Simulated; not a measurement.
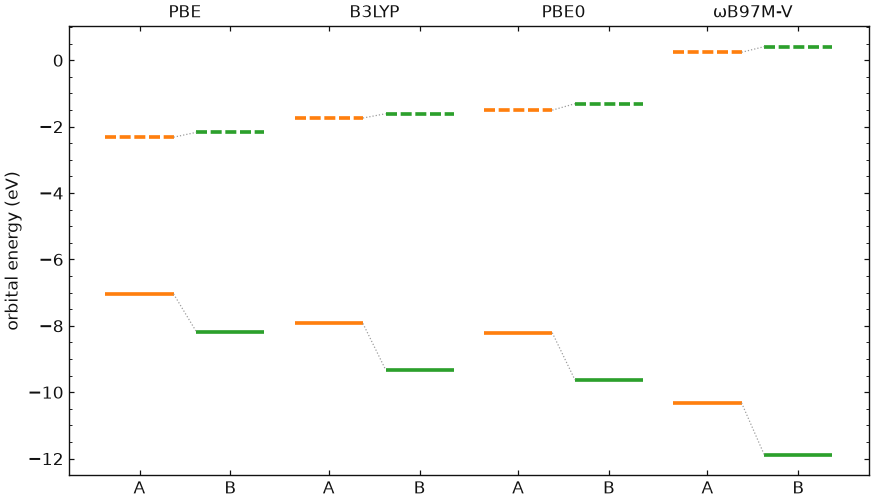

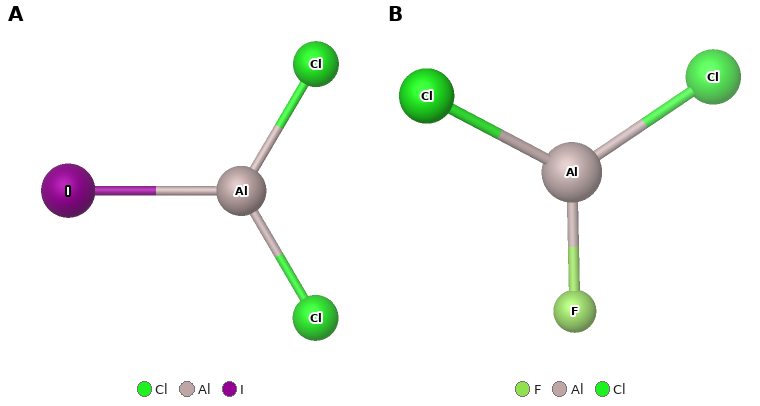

One change: A, AlICl₂ (SMILES [Cl][Al]([Cl])[I]), becomes B, AlCl₂F (SMILES [F][Al]([Cl])[Cl]). I on Al is replaced by F. HOMO (solid) and LUMO (dashed) computed in def2-TZVPP at PBE0-D4/def2-TZVP geometries, both minima by their frequencies, gas phase. Empty levels above zero depend strongly on the basis.

Question: What does the change do to HOMO and LUMO?

Answer: PBE: the HOMO falls by 1.14 eV, the LUMO rises by 0.15 eV, and the separation goes from 4.72 to 6.00 eV. B3LYP: the HOMO falls by 1.40 eV, the LUMO rises by 0.13 eV, and the separation goes from 6.19 to 7.71 eV. PBE0: the HOMO falls by 1.42 eV, the LUMO rises by 0.19 eV, and the separation goes from 6.70 to 8.32 eV. ωB97M-V: the HOMO falls by 1.57 eV, the LUMO rises by 0.17 eV, and the separation goes from 10.56 to 12.30 eV.

Question: Do the functionals agree on the effect?

Answer: They agree on the direction for both levels; the HOMO shift lies between −1.57 and −1.14 eV and the LUMO shift between 0.13 and 0.19 eV, while the separations themselves differ by up to 6.3 eV between functionals.

Note: core potentials past krypton; spin-orbit coupling is left out, and with I it can shift these values.
